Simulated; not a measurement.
# Run report: GeF4, frequency calculation

The run: frequency calculation of GeF4, SMILES [F][Ge]([F])([F])[F]. Method and program: HF/STO-3G, RHF.

The geometry was optimised with HF/STO-3G. Figures and captions count atoms from 1; the log counts them from 0 in places.

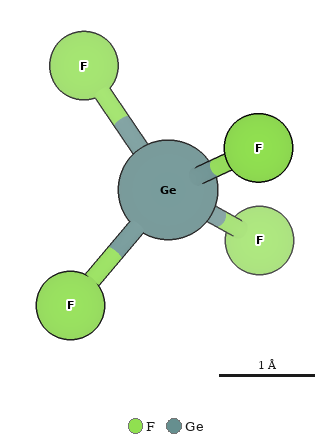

*The structure as given in the input (ball-and-stick view, seen at a tilt). Sticks mark near contacts.*

## Input
```yaml
crystal:
  periodic: [false, false, false]
  atoms:
    - symbol: F
      position_ang: [-0.445860, 0.093630, 1.595492]
    - symbol: Ge
      position_ang: [0.000000, 0.000002, 0.000000]
    - symbol: F
      position_ang: [1.253826, -1.074668, -0.161737]
    - symbol: F
      position_ang: [-1.290991, -0.515952, -0.905697]
    - symbol: F
      position_ang: [0.483025, 1.496997, -0.528059]
basis:
  gaussian: {orbitals: STO-3G}
hamiltonian: {xc: hf}
phonons: {temperatures: {t_min: 298.15, t_max: 298.15, t_step: 1}}
```

Run on 1 thread of Arm Neoverse V2, 24 GiB of memory available, shared host.

Launched with:
```bash
dft run molecule.yaml --threads 1 --pin off --max-ram 3480MiB --events-out events.jsonl --progress --plain --runs-dir runs
```

## Log
```
Functional definition: HF
  name "HF"
  exchange = exact_x
  correlation = 0
499 factors; integrals over basis functions are off by at most 4.2e-6 eV
mean field evaluation 1: about -66500.0454 eV, gradient 2.6e1 eV
mean field evaluation 2: about -66500.1248 eV, gradient 2.7e1 eV
mean field evaluation 4: about -66503.4638 eV, gradient 1.5e0 eV
mean field evaluation 8: about -66503.4827 eV, gradient 3.2e-6 eV
mean field -66503.48272716 eV, -2443.9579125436 hartree, gradient 3.2e-6 eV, S^2 0.000000; 0 other end points of the search recorded, 0 dependent functions left out
the calculation of the forces begins
reference -66503.48272716 eV, -2443.9579125436 hartree; 34, 34 occupied and 4, 4 virtual orbitals, 499 factors
these checks for a lower state are left out or cut short: stability, starts, cluster_reference, orbital_swaps, neighbouring_geometries, increment
499 factors; integrals over basis functions are off by at most 4.2e-6 eV
mean field -66503.48271362 eV, -2443.9579120459 hartree, gradient 1.4e-6 eV, S^2 0.000000; 0 other end points of the search recorded, 0 dependent functions left out
the calculation of the forces begins
reference -66503.48271362 eV, -2443.9579120459 hartree; 34, 34 occupied and 4, 4 virtual orbitals, 499 factors
these checks for a lower state are left out or cut short: stability, starts, cluster_reference, orbital_swaps, neighbouring_geometries, increment
499 factors; integrals over basis functions are off by at most 4.2e-6 eV
mean field evaluation 16: about -66503.3467 eV, gradient 4.5e-4 eV
mean field -66503.48271332 eV, -2443.9579120350 hartree, gradient 1.4e-6 eV, S^2 0.000000; 0 other end points of the search recorded, 0 dependent functions left out
the calculation of the forces begins
reference -66503.48271332 eV, -2443.9579120350 hartree; 34, 34 occupied and 4, 4 virtual orbitals, 499 factors
these checks for a lower state are left out or cut short: stability, starts, cluster_reference, orbital_swaps, neighbouring_geometries, increment
499 factors; integrals over basis functions are off by at most 4.2e-6 eV
mean field -66503.48271984 eV, -2443.9579122744 hartree, gradient 1.4e-6 eV, S^2 0.000000; 0 other end points of the search recorded, 0 dependent functions left out
the calculation of the forces begins
reference -66503.48271984 eV, -2443.9579122744 hartree; 34, 34 occupied and 4, 4 virtual orbitals, 499 factors
these checks for a lower state are left out or cut short: stability, starts, cluster_reference, orbital_swaps, neighbouring_geometries, increment
499 factors; integrals over basis functions are off by at most 4.2e-6 eV
mean field -66503.48271992 eV, -2443.9579122775 hartree, gradient 1.4e-6 eV, S^2 0.000000; 0 other end points of the search recorded, 0 dependent functions left out
the calculation of the forces begins
reference -66503.48271992 eV, -2443.9579122775 hartree; 34, 34 occupied and 4, 4 virtual orbitals, 499 factors
these checks for a lower state are left out or cut short: stability, starts, cluster_reference, orbital_swaps, neighbouring_geometries, increment
499 factors; integrals over basis functions are off by at most 4.2e-6 eV
mean field evaluation 32: about -66503.4822 eV, gradient 3.0e-1 eV
mean field -66503.48263390 eV, -2443.9579091164 hartree, gradient 1.4e-6 eV, S^2 0.000000; 0 other end points of the search recorded, 0 dependent functions left out
the calculation of the forces begins
reference -66503.48263390 eV, -2443.9579091164 hartree; 34, 34 occupied and 4, 4 virtual orbitals, 499 factors
these checks for a lower state are left out or cut short: stability, starts, cluster_reference, orbital_swaps, neighbouring_geometries, increment
499 factors; integrals over basis functions are off by at most 4.2e-6 eV
mean field -66503.48263473 eV, -2443.9579091466 hartree, gradient 1.4e-6 eV, S^2 0.000000; 0 other end points of the search recorded, 0 dependent functions left out
the calculation of the forces begins
reference -66503.48263473 eV, -2443.9579091466 hartree; 34, 34 occupied and 4, 4 virtual orbitals, 499 factors
these checks for a lower state are left out or cut short: stability, starts, cluster_reference, orbital_swaps, neighbouring_geometries, increment
499 factors; integrals over basis functions are off by at most 4.2e-6 eV
mean field -66503.48257633 eV, -2443.9579070008 hartree, gradient 1.4e-6 eV, S^2 0.000000; 0 other end points of the search recorded, 0 dependent functions left out
the calculation of the forces begins
reference -66503.48257633 eV, -2443.9579070008 hartree; 34, 34 occupied and 4, 4 virtual orbitals, 499 factors
these checks for a lower state are left out or cut short: stability, starts, cluster_reference, orbital_swaps, neighbouring_geometries, increment
499 factors; integrals over basis functions are off by at most 4.2e-6 eV
mean field -66503.48257569 eV, -2443.9579069772 hartree, gradient 1.4e-6 eV, S^2 0.000000; 0 other end points of the search recorded, 0 dependent functions left out
the calculation of the forces begins
reference -66503.48257569 eV, -2443.9579069772 hartree; 34, 34 occupied and 4, 4 virtual orbitals, 499 factors
Total energy: -66503.48272716 eV, -2443.9579125436 hartree
Atom 0 at    -0.445860     0.093630     1.595492 Å, force     0.000053    -0.000015    -0.000286 eV/Å
Atom 1 at     0.000000     0.000002     0.000000 Å, force    -0.000000    -0.000000     0.000000 eV/Å
Atom 2 at     1.253826    -1.074668    -0.161737 Å, force    -0.000208     0.000204     0.000011 eV/Å
Atom 3 at    -1.290991    -0.515952    -0.905697 Å, force     0.000215     0.000080     0.000180 eV/Å
Atom 4 at     0.483025     1.496997    -0.528059 Å, force    -0.000060    -0.000269     0.000096 eV/Å
Dipole moment:     0.000000     0.000000     0.000000 e Å
Vibrations: 226.33 226.34 278.33 278.34 278.34 692.73 777.58 777.58 777.58 cm⁻¹, zero-point energy 0.267382 eV
```

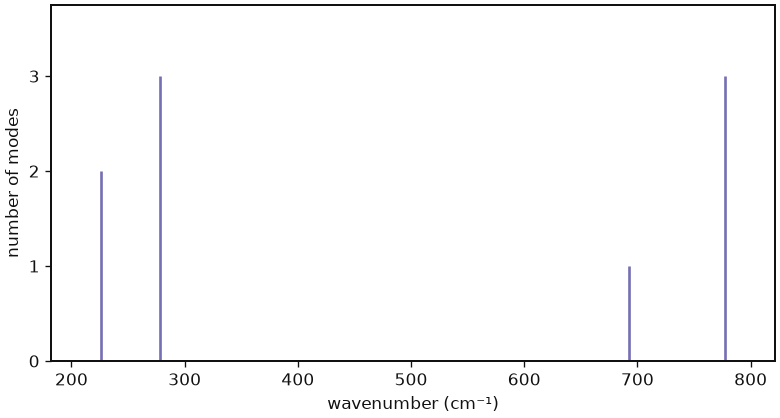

*Harmonic vibrational wavenumbers from the force constants; neighbouring modes closer than 3 cm⁻¹ are counted in one stick.*

9 modes from 226 to 778 cm⁻¹, none imaginary.

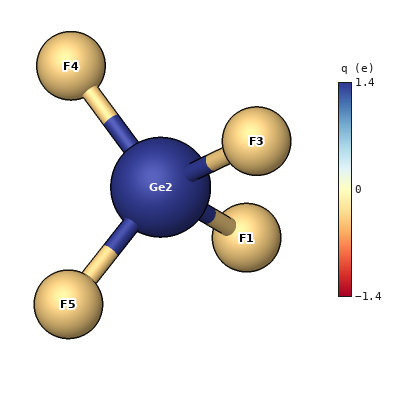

*Mulliken charges, as the colour of each atom (ball-and-stick view, seen at a tilt; atoms are numbered from 1 in the order of the input; Mulliken charges depend strongly on the basis).*

By element: F −0.34 and Ge +1.37 e.

## Results in brief

```json
{"quantity": "outcome", "value": "converged"}
{"quantity": "total energy", "value": "−2443.957913 hartree"}
{"quantity": "basis functions", "value": "38"}
{"quantity": "largest force", "value": "0.000 eV/Å"}
{"quantity": "zero-point energy", "value": "0.009826 hartree"}
{"quantity": "dipole moment", "value": "0.00 D"}
{"quantity": "wavenumbers, lowest and highest", "value": "226 and 778 cm⁻¹"}
{"quantity": "wall time", "value": "4.5 s"}
{"quantity": "peak memory", "value": "0.088 GiB"}
```
